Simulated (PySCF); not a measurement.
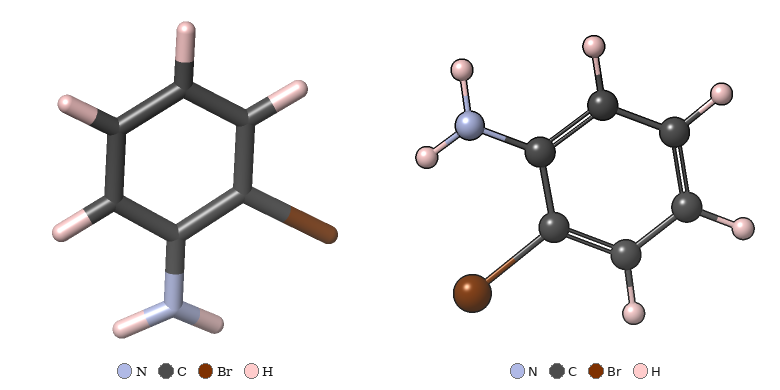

Two views of one molecule.

Describe the molecule.

It has 14 atoms: 6 carbon, 6 hydrogen, 1 bromine and 1 nitrogen (C6H6BrN). SMILES: `Nc1ccccc1Br`. Independent rings (smallest set): 1 of 6 members, 1 of them aromatic. Among its groups: C–Br bond. This geometry has C1 symmetry. Coordination, clear cases only: 6 C trigonal planar.

More results for the same structure follow; atom numbers are the same in all pictures, views and colours differ. Computed geometry: PBE0-D3(BJ)/def2-SVP optimisation. No frequency run is at hand to confirm it as a minimum.

**Geometry**

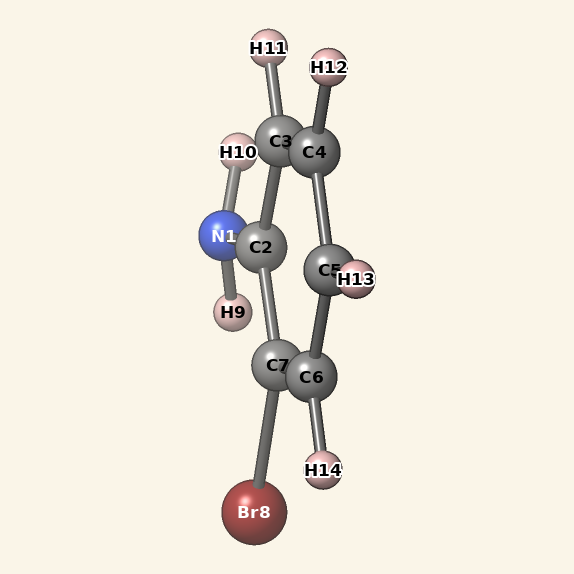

N1 lies behind C2. The molecule seen a little off the C2–N1 bond, C2 in front. Depth is shown by fading: the farther an atom, the more it takes the colour of the background. No frequency run is at hand to confirm it as a minimum.

What is the torsion angle C3–C2–N1–H9? The sign is positive where the front bond must turn clockwise to cover the back bond.

165°, antiperiplanar (anti).

**Spin–spin coupling**

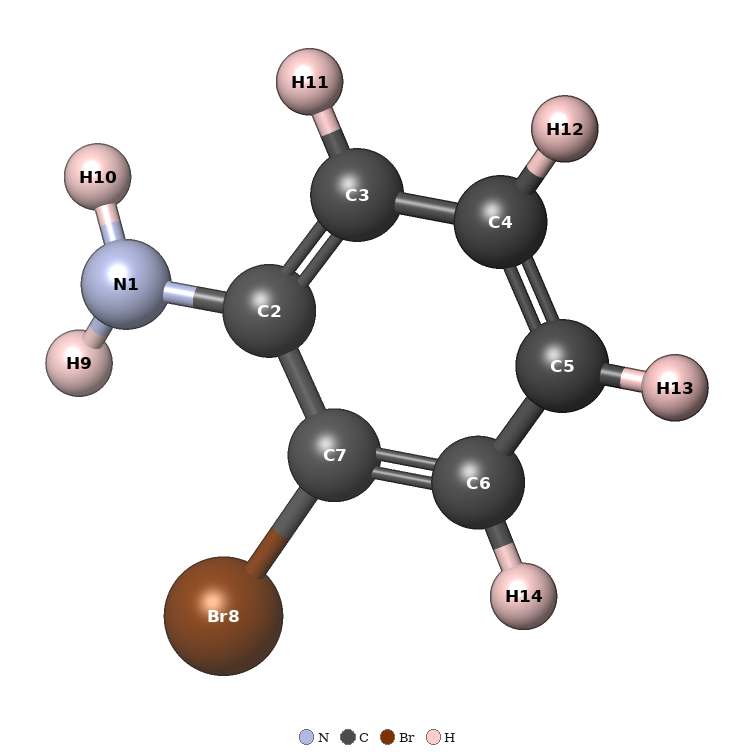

No frequency run is at hand to confirm it as a minimum. Method: B3LYP/pcJ-1 (pcSseg-1 on Br) indirect spin-spin coupling, non-relativistic, gas phase (PySCF 2.14.0). Isotopes: 13C, 1H, 15N.

Give the spin–spin coupling constants of these pairs, with the number of bonds between them: N1/H10, N1/H9, N1/C2, N1/C7, N1/C3, N1/H11, N1/C4.

```csv
pair,bonds apart,J (Hz)
"N1, H10",1,−90.3
"N1, H9",1,−91.6
"N1, C2",1,−18.2
"N1, C7",2,−2.7
"N1, C3",2,−3.4
"N1, H11",3,−2.3
"N1, C4",3,−1.1
```

**Electronic properties**

No frequency run is at hand to confirm it as a minimum. Level of theory: B3LYP/pcJ-1 (pcSseg-1 on Br), gas phase (PySCF 2.14.0).

Predict the main results.

- dipole moment: 1.87 D
- HOMO energy (Kohn–Sham orbital): −5.84 eV
- LUMO energy (Kohn–Sham orbital): −0.52 eV
- HOMO–LUMO gap: 5.32 eV

**Excitation**

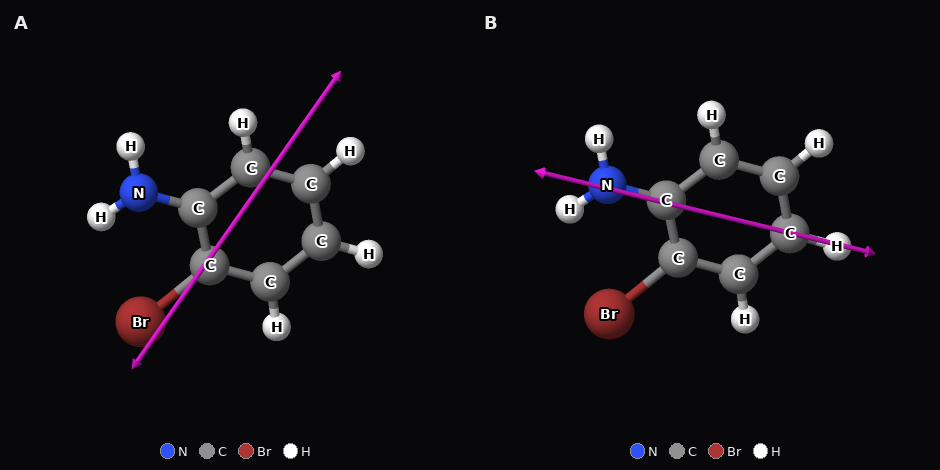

The double arrows show the directions of two transition dipoles from the ground state (lengths mean nothing). No frequency run is at hand to confirm it as a minimum. Level of theory: TDDFT CAM-B3LYP/def2-SVPD, vertical, gas phase, core orbitals frozen in the response (PySCF 2.14.0).

One belongs to singlet state 6 and one to singlet state 7. Which is which?

A: state 7, 6.55 eV (189 nm), oscillator strength 0.25, mainly HOMO−1 → LUMO+2 (weight 0.57).
B: state 6, 6.43 eV (193 nm), oscillator strength 0.44, mainly HOMO−1 → LUMO (weight 0.74).

Cost: 3 timed runs behind this (inputs of 14 atoms) took 73 s to 2.4 min of wall time each, on one thread (processor not recorded). Of these: PBE0-D3(BJ)/def2-SVP geometry optimisation, 75 s; TDDFT CAM-B3LYP/def2-SVPD, 2.4 min. Each time covers all that its run computed.
